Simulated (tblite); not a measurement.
Run report: C4H16B3NSi, geometry relaxation

The run: geometry relaxation of C4H16B3NSi. Method and program: GFN2-xTB geometry optimisation, gas phase (tblite 0.8.0).

It belongs to a series of runs on one base structure; here: H on N replaced by BMe2.

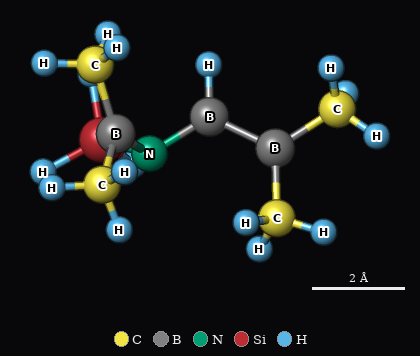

Figure 1. The input geometry (ball-and-stick view, seen at a tilt). Bond lengths as drawn: B–B 1.66 Å, B–C 1.59 to 1.60 Å, B–H 1.16 Å, B–N 1.53 to 1.54 Å, C–H 1.10 to 1.12 Å, H–Si 1.47 Å and N–Si 1.81 Å.

**Input**
```
{"job": {"kind": "relax", "xc": "GFN2-xTB", "basis": "xTB"}, "charge": 0, "multiplicity": 1}
C      2.014900    -0.904800     1.500300
B      2.021000    -0.021500     0.161500
C      3.313200     0.833700    -0.218200
B      0.689600     0.005100    -0.827700
N     -0.583000    -0.736300    -0.390500
Si    -1.322500    -1.527800    -1.834700
B     -1.575500     0.249300     0.230800
C     -2.132300     1.529700    -0.542100
C     -2.045000    -0.004900     1.731600
H      2.967300    -0.815400     2.045500
H      1.185800    -0.551600     2.162200
H      1.829300    -1.969700     1.242300
H      3.016500     1.910000    -0.274400
H      4.108100     0.718100     0.535400
H      3.685500     0.510200    -1.204700
H      0.680300     0.738400    -1.730900
H     -2.581400    -2.166600    -1.441600
H     -1.577100    -0.545300    -2.891600
H     -0.399700    -2.550700    -2.341200
H     -3.238300     1.456700    -0.611200
H     -1.718200     1.593000    -1.564700
H     -1.866300     2.447100     0.012500
H     -3.146200    -0.116100     1.767300
H     -1.766600     0.858300     2.358300
H     -1.570300    -0.914600     2.134800
```

The first line tells a small driver script what to run in tblite; the rest is the geometry in Å.

Run on 1 CPU thread, shared host.

Launch command:
```bash
OMP_NUM_THREADS=1 python <driver script> task.json out
```

**Log**
```
step      E/eV     max force
  0    -681.78692    2.313
  1    -682.00769    1.584
  2    -682.16327    0.712
  3    -682.19330    0.544
  4    -682.23118    0.324
  5    -682.24280    0.353
  6    -682.28301    0.413
  7    -682.30294    0.351
  8    -682.32151    0.331
  9    -682.33734    0.350
 10    -682.35725    0.391
 11    -682.37888    0.455
 12    -682.40437    0.408
 13    -682.43217    0.381
 14    -682.46398    0.366
 15    -682.50146    0.605
 16    -682.53757    0.601
 17    -682.56366    0.391
 18    -682.58779    0.388
 19    -682.61474    0.519
 20    -682.64387    0.675
 21    -682.67417    0.615
 22    -682.71179    0.529
 23    -682.76258    0.705
 24    -682.79839    0.569
 25    -682.83807    0.466
 26    -682.85979    0.356
 27    -682.87395    0.471
 28    -682.89427    0.488
 29    -682.92121    0.461
 30    -682.93557    0.247
 31    -682.94427    0.150
 32    -682.95120    0.166
 33    -682.95731    0.223
 34    -682.96260    0.199
 35    -682.96785    0.167
 36    -682.97457    0.253
 37    -682.98405    0.325
 38    -682.99490    0.292
 39    -683.00371    0.226
 40    -683.01055    0.226
 41    -683.01662    0.227
 42    -683.02281    0.260
 43    -683.02927    0.232
 44    -683.03479    0.227
 45    -683.04029    0.219
 46    -683.04683    0.182
 47    -683.05801    0.209
 48    -683.06528    0.195
 49    -683.07450    0.189
 50    -683.08345    0.220
 51    -683.09536    0.285
 52    -683.10819    0.314
 53    -683.12070    0.287
 54    -683.13124    0.235
 55    -683.13941    0.169
 56    -683.14517    0.199
 57    -683.15094    0.181
 58    -683.15682    0.139
 59    -683.16092    0.159
 60    -683.16698    0.169
 61    -683.17237    0.133
 62    -683.17755    0.151
 63    -683.18241    0.168
 64    -683.18786    0.156
 65    -683.19322    0.132
 66    -683.19819    0.154
 67    -683.20379    0.196
 68    -683.21117    0.278
 69    -683.21930    0.297
 70    -683.22790    0.248
 71    -683.23707    0.216
 72    -683.24974    0.292
 73    -683.25816    0.288
 74    -683.27115    0.184
 75    -683.27808    0.131
 76    -683.28110    0.119
 77    -683.28301    0.209
 78    -683.28618    0.119
 79    -683.29100    0.110
 80    -683.29431    0.131
 81    -683.29793    0.125
 82    -683.30120    0.105
 83    -683.30360    0.086
 84    -683.30575    0.099
 85    -683.30796    0.088
 86    -683.31013    0.087
 87    -683.31206    0.084
 88    -683.31368    0.081
 89    -683.31518    0.088
 90    -683.31664    0.081
 91    -683.31800    0.070
 92    -683.31918    0.072
 93    -683.32018    0.071
 94    -683.32107    0.051
 95    -683.32187    0.052
 96    -683.32255    0.059
 97    -683.32310    0.054
 98    -683.32353    0.035
 99    -683.32391    0.040
100    -683.32427    0.042
101    -683.32462    0.042
102    -683.32493    0.034
103    -683.32519    0.037
104    -683.32545    0.040
105    -683.32571    0.040
106    -683.32596    0.038
107    -683.32624    0.043
108    -683.32662    0.056
109    -683.32718    0.058
110    -683.32798    0.071
111    -683.32894    0.088
112    -683.32992    0.095
113    -683.33086    0.084
114    -683.33180    0.079
115    -683.33275    0.079
116    -683.33376    0.065
117    -683.33481    0.079
118    -683.33590    0.093
119    -683.33696    0.096
120    -683.33795    0.069
121    -683.33850    0.048
122    -683.33907    0.046
123    -683.33964    0.045
124    -683.34034    0.055
125    -683.34119    0.079
126    -683.34234    0.110
127    -683.34386    0.119
128    -683.34557    0.090
129    -683.34694    0.060
130    -683.34784    0.053
131    -683.34849    0.063
132    -683.34909    0.057
133    -683.34981    0.058
134    -683.35066    0.058
135    -683.35161    0.096
136    -683.35248    0.111
137    -683.35379    0.095
138    -683.35477    0.071
139    -683.35550    0.059
140    -683.35618    0.067
141    -683.35718    0.081
142    -683.35864    0.091
143    -683.36053    0.094
144    -683.36246    0.096
145    -683.36412    0.086
146    -683.36560    0.099
147    -683.36729    0.108
148    -683.36992    0.082
149    -683.37200    0.078
150    -683.37438    0.089
151    -683.37603    0.081
152    -683.37763    0.079
153    -683.37931    0.117
154    -683.38114    0.142
155    -683.38340    0.094
156    -683.38541    0.087
157    -683.38649    0.065
158    -683.38766    0.094
159    -683.38919    0.094
160    -683.39072    0.085
161    -683.39197    0.086
162    -683.39310    0.063
163    -683.39404    0.055
164    -683.39476    0.054
165    -683.39524    0.060
166    -683.39570    0.068
167    -683.39621    0.053
168    -683.39678    0.046
169    -683.39719    0.047
170    -683.39768    0.044
171    -683.39819    0.048
172    -683.39882    0.052
173    -683.39942    0.052
174    -683.39995    0.043
175    -683.40044    0.044
176    -683.40094    0.048
177    -683.40142    0.048
178    -683.40180    0.039
179    -683.40205    0.034
180    -683.40225    0.028
181    -683.40244    0.031
182    -683.40267    0.037
183    -683.40294    0.044
184    -683.40337    0.057
185    -683.40407    0.064
186    -683.40516    0.086
187    -683.40658    0.096
188    -683.40813    0.100
189    -683.40964    0.094
190    -683.41118    0.076
191    -683.41255    0.133
192    -683.41470    0.136
193    -683.41724    0.134
194    -683.41999    0.099
195    -683.42123    0.093
196    -683.42257    0.102
197    -683.42257    0.139
198    -683.42377    0.093
199    -683.42431    0.064
200    -683.42483    0.058
201    -683.42527    0.049
202    -683.42565    0.040
203    -683.42608    0.037
204    -683.42639    0.029
205    -683.42671    0.036
206    -683.42701    0.037
207    -683.42725    0.046
208    -683.42750    0.030
209    -683.42772    0.030
210    -683.42793    0.026
211    -683.42808    0.018
212    -683.42816    0.017
213    -683.42822    0.015
214    -683.42827    0.012
215    -683.42831    0.012
216    -683.42834    0.012
217    -683.42837    0.011
218    -683.42840    0.014
219    -683.42844    0.016
220    -683.42847    0.014
221    -683.42850    0.013
222    -683.42855    0.015
223    -683.42860    0.021
224    -683.42867    0.024
225    -683.42876    0.028
226    -683.42887    0.035
227    -683.42901    0.034
228    -683.42917    0.026
229    -683.42932    0.024
230    -683.42944    0.018
231    -683.42953    0.020
232    -683.42961    0.022
233    -683.42969    0.021
234    -683.42975    0.014
235    -683.42978    0.011
236    -683.42981    0.013
237    -683.42984    0.013
238    -683.42989    0.011
239    -683.42994    0.017
240    -683.43000    0.018
241    -683.43007    0.018
242    -683.43015    0.021
243    -683.43026    0.017
244    -683.43037    0.018
245    -683.43047    0.018
246    -683.43056    0.019
247    -683.43065    0.015
248    -683.43074    0.022
249    -683.43081    0.023
250    -683.43090    0.021
251    -683.43097    0.016
252    -683.43101    0.013
253    -683.43104    0.011
254    -683.43106    0.010
255    -683.43108    0.009
```

**Trajectory as extended XYZ (Å, eV, eV/Å), 4 of the 256 frames kept, from step=0 to step=255**
```
25
Properties=species:S:1:pos:R:3:forces:R:3 step=0 energy=-681.78692
C     2.0149   -0.9048    1.5003    0.0040   0.3780  -0.1520
B     2.0210   -0.0215    0.1615    0.3870  -0.5110   0.5190
C     3.3132    0.8337   -0.2182   -0.3350   0.0590   0.3880
B     0.6896    0.0051   -0.8277   -1.3670  -0.6560   0.9640
N    -0.5830   -0.7363   -0.3905   -0.5290   1.6010  -1.5840
Si   -1.3225   -1.5278   -1.8347    0.4650   0.3920   1.1020
B    -1.5755    0.2493    0.2308    0.9300  -0.8870  -0.2930
C    -2.1323    1.5297   -0.5421    0.0990  -0.2170  -0.1340
C    -2.0450   -0.0049    1.7316    0.0390  -0.2470  -0.2040
H     2.9673   -0.8154    2.0455   -0.4570  -0.2550   0.0090
H     1.1858   -0.5516    2.1622    0.6520  -0.4930  -0.4980
H     1.8293   -1.9697    1.2423    0.0380   0.7400   0.3580
H     3.0165    1.9100   -0.2744    0.4440  -0.8140  -0.1240
H     4.1081    0.7181    0.5354   -0.1310   0.2470  -0.4880
H     3.6855    0.5102   -1.2047   -0.0740   0.3900   0.4460
H     0.6803    0.7384   -1.7309   -0.3020   0.0590  -0.5280
H    -2.5814   -2.1666   -1.4416    0.0280   0.0700   0.1090
H    -1.5771   -0.5453   -2.8916   -0.1010  -0.0890  -0.2190
H    -0.3997   -2.5507   -2.3412    0.0930   0.0830   0.1220
H    -3.2383    1.4567   -0.6112    0.7010   0.2450   0.0320
H    -1.7182    1.5930   -1.5647   -0.3450   0.1810   0.5560
H    -1.8663    2.4471    0.0125   -0.2930  -0.3520  -0.3890
H    -3.1462   -0.1161    1.7673    0.6440   0.0520   0.1600
H    -1.7666    0.8583    2.3583   -0.2100  -0.4430  -0.1700
H    -1.5703   -0.9146    2.1348   -0.3800   0.4670   0.0200
25
Properties=species:S:1:pos:R:3:forces:R:3 step=85 energy=-683.30796
C     2.0586   -0.8177    1.7091    0.0100  -0.0190  -0.0120
B     1.7470   -0.1849    0.2879   -0.0500  -0.0660   0.0300
C     2.4852    1.1780   -0.0550    0.0380  -0.0570  -0.0180
B     0.7431   -0.9070   -0.8191    0.0670   0.0140  -0.0540
N    -0.6498   -0.6489   -0.8839    0.0190  -0.0070  -0.0080
Si   -1.6903   -1.2423   -2.1535   -0.0010  -0.0230  -0.0580
B    -1.2234    0.2728    0.0765   -0.0080   0.0000  -0.0340
C    -1.7274    1.6785   -0.4493   -0.0290   0.0380   0.0450
C    -1.4023   -0.2053    1.5757    0.0110   0.0270  -0.0360
H     3.1049   -0.7155    1.9929    0.0110  -0.0120   0.0130
H     1.4859   -0.2784    2.4642    0.0310   0.0240  -0.0130
H     1.7823   -1.8671    1.7969    0.0460   0.0030   0.0230
H     1.8308    1.8845   -0.5629    0.0380   0.0270   0.0080
H     2.9389    1.6783    0.7988   -0.0480   0.0130   0.0230
H     3.2968    0.9588   -0.7518   -0.0370   0.0190  -0.0180
H     1.1607   -1.6292   -1.6613    0.0030  -0.0010   0.0420
H    -3.0136   -1.4521   -1.5499   -0.0140  -0.0070  -0.0340
H    -1.7926   -0.2761   -3.2583   -0.0110   0.0100   0.0230
H    -1.1162   -2.4978   -2.6323   -0.0170  -0.0160   0.0090
H    -2.7963    1.6351   -0.6539   -0.0440  -0.0380  -0.0130
H    -1.2423    1.9682   -1.3799   -0.0130  -0.0130   0.0280
H    -1.5898    2.4856    0.2654    0.0240   0.0080   0.0610
H    -2.4571   -0.3900    1.7834    0.0110   0.0270  -0.0300
H    -1.0743    0.5311    2.3065   -0.0070   0.0180  -0.0270
H    -0.8697   -1.1344    1.7630   -0.0310   0.0270   0.0510
25
Properties=species:S:1:pos:R:3:forces:R:3 step=170 energy=-683.39768
C     2.2672   -1.1076    1.7473   -0.0050  -0.0080  -0.0220
B     1.7252   -0.3586    0.4554    0.0000   0.0150   0.0200
C     2.4464    1.0223    0.1316   -0.0090   0.0130   0.0180
B     0.6556   -0.9631   -0.6525    0.0080   0.0060   0.0240
N    -0.7046   -0.5662   -0.8648    0.0240   0.0110  -0.0060
Si   -1.5029   -1.0586   -2.3573   -0.0320  -0.0160  -0.0240
B    -1.3624    0.3516    0.0251    0.0050   0.0020   0.0180
C    -2.3919    1.4156   -0.5460   -0.0120  -0.0120  -0.0040
C    -1.1039    0.3192    1.5872    0.0040  -0.0040   0.0140
H     3.3569   -1.1135    1.7635    0.0000  -0.0070   0.0050
H     1.9623   -0.5655    2.6436    0.0140  -0.0160  -0.0270
H     1.9295   -2.1361    1.8574   -0.0200   0.0070   0.0110
H     1.7511    1.7833   -0.2213    0.0180  -0.0060   0.0130
H     3.0098    1.4347    0.9680   -0.0250   0.0080  -0.0200
H     3.1575    0.8654   -0.6808   -0.0170  -0.0040   0.0060
H     1.0920   -1.7171   -1.4581   -0.0230   0.0060   0.0020
H    -2.9506   -1.1368   -2.1218    0.0400  -0.0040   0.0150
H    -1.2132   -0.0778   -3.4129    0.0020  -0.0190  -0.0010
H    -1.0046   -2.3884   -2.7102   -0.0050   0.0250  -0.0050
H    -3.3254    0.9384   -0.8411   -0.0030  -0.0180   0.0280
H    -2.0105    1.9046   -1.4405    0.0030   0.0190   0.0040
H    -2.6457    2.1867    0.1786    0.0090   0.0090  -0.0250
H    -2.0447    0.2803    2.1374    0.0050   0.0120  -0.0420
H    -0.6069    1.2327    1.9130    0.0160  -0.0270  -0.0150
H    -0.4975   -0.5215    1.9085    0.0030   0.0070   0.0110
25
Properties=species:S:1:pos:R:3:forces:R:3 step=255 energy=-683.43108
C     2.1732   -1.2060    1.6954   -0.0060  -0.0060  -0.0030
B     1.7105   -0.2935    0.4802   -0.0030  -0.0040   0.0020
C     2.4725    1.0958    0.3389    0.0050   0.0030   0.0010
B     0.7130   -0.8248   -0.7254    0.0030   0.0010   0.0000
N    -0.6655   -0.4925   -0.9348    0.0000   0.0020   0.0030
Si   -1.4563   -1.0715   -2.4032    0.0000  -0.0060  -0.0010
B    -1.3660    0.3741   -0.0302   -0.0020   0.0030   0.0020
C    -2.5917    1.2499   -0.5280    0.0000  -0.0050  -0.0030
C    -0.9559    0.4768    1.4964    0.0040   0.0030   0.0040
H     3.1758   -1.5770    1.4784    0.0020   0.0040   0.0000
H     2.2540   -0.6525    2.6298    0.0010  -0.0010   0.0010
H     1.5477   -2.0782    1.8749    0.0000   0.0030   0.0010
H     1.8523    1.8870   -0.0795    0.0010  -0.0030   0.0000
H     2.9095    1.4621    1.2665   -0.0020   0.0020  -0.0020
H     3.2963    0.9578   -0.3630    0.0000   0.0010   0.0010
H     1.1941   -1.5096   -1.5655   -0.0010   0.0000  -0.0030
H    -2.8928   -1.1937   -2.1412   -0.0010  -0.0040   0.0000
H    -1.1985   -0.1301   -3.5009   -0.0010   0.0020  -0.0010
H    -0.9132   -2.3952   -2.7092   -0.0020   0.0020  -0.0020
H    -3.5271    0.7375   -0.3023    0.0010   0.0000  -0.0010
H    -2.5870    1.4455   -1.5981    0.0010   0.0030   0.0010
H    -2.6375    2.2076   -0.0122   -0.0020   0.0000  -0.0020
H    -1.7724    0.8344    2.1214    0.0010   0.0020  -0.0020
H    -0.1391    1.1868    1.6149    0.0020  -0.0010   0.0030
H    -0.6069   -0.4665    1.9059   -0.0020  -0.0030   0.0010
```

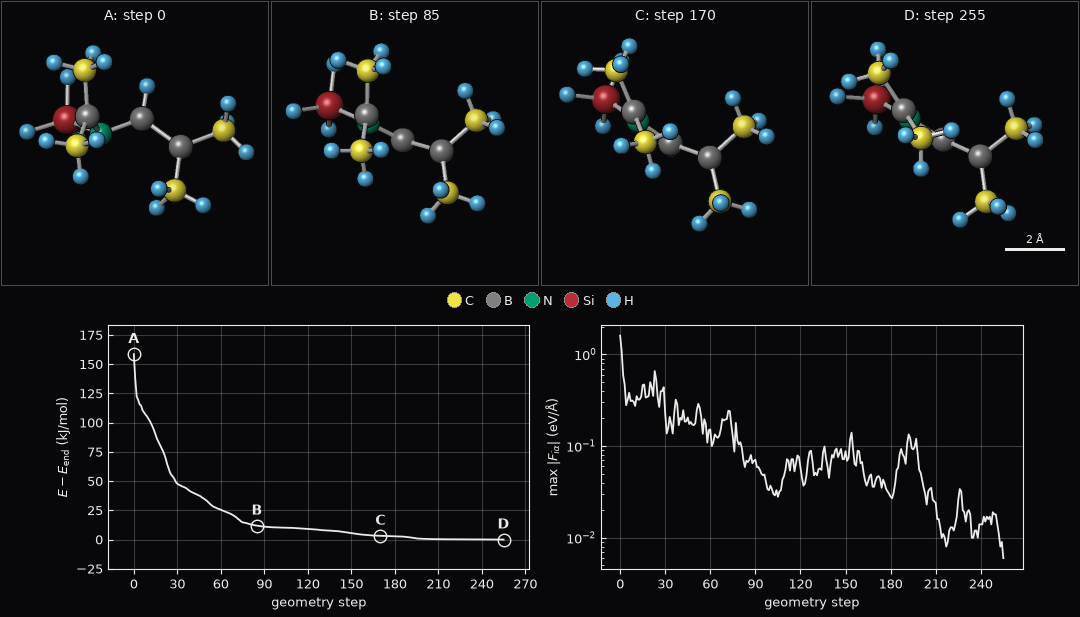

Figure 2. Frames of the relaxation (ball-and-stick view, seen at a tilt) above the curves, on which the letters mark them (steps are counted from 0).

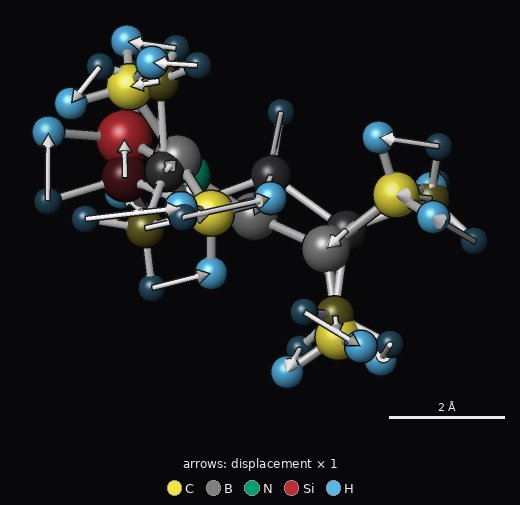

Figure 3. Start (faint) and end (solid) with the displacements as white arrows, at true length (ball-and-stick view, seen at a tilt). The two geometries are laid on each other by the best rigid fit. After 255 geometry steps the energy has fallen by 158.6 kJ/mol. Largest force component: 1.6 eV/Å at the start, 0.006 eV/Å at the end. The atom that moves furthest after the best rigid fit is H16 (2.34 Å). Largest moves by element: H 2.34 Å, C 1.22 Å, B 0.85 Å, Si 0.71 Å, N 0.59 Å. Among the contacts that change: B4–N5 1.536 → 1.433 Å, N5–B7 1.531 → 1.435 Å, N5–Si6 1.805 → 1.765 Å, C1–H11 1.118 → 1.089 Å. Among the angles that change: B4–N5–B7 110.0° → 121.2°, Si6–N5–B7 110.0° → 120.2°, B4–N5–Si6 108.9° → 118.4°. (Atoms are counted from 1 in the order of the input.)

**Key numbers**

- outcome: converged
- total energy: −683.4311 eV
- wall time: 2.8 s
- peak memory: 0.19 GiB

Hardware: one thread of Arm Neoverse V1. The machine was shared with other jobs.
